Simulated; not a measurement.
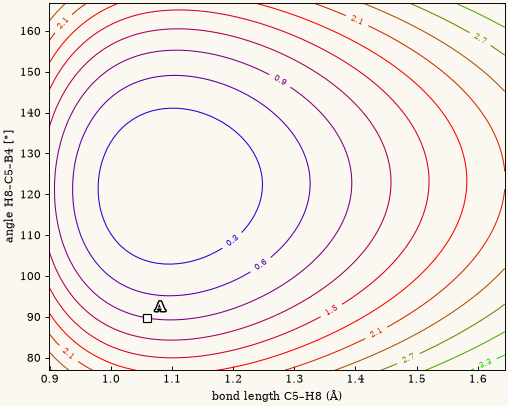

CH₂B₂ClFO, SMILES FB(Cl)B1CO1. 
- First axis: bond length C5–H8. Second axis: angle H8–C5–B4.
- Nothing is relaxed (all other coordinates rigid).
- The grid has 15 × 15 points.
- Points are written as (first, second).
- All energies are given in eV relative to the relaxed molecule at the same level.
- The reference is spin-restricted, which grows unreliable where a bond is stretched far.
- These are results of an electronic-structure code, RKS PBE0-D4/def2-SVP, not measurements.

The picture shows contour lines labelled in eV, the point A. Between grid points the surface is interpolated.

Q: Is A at rest? If not, where is it pushed?

A: A, at (1.059 Å, 89.7°), is not a stationary point. The computed force is 1.4 eV for each Å towards larger values of bond length C5–H8 and 0.056 eV for each degree towards larger values of angle H8–C5–B4.

Run time: the run behind this (8 atoms in its input) took 16 min of wall time on one thread of Arm Neoverse V2. The host was shared with other jobs. The program was a development build.
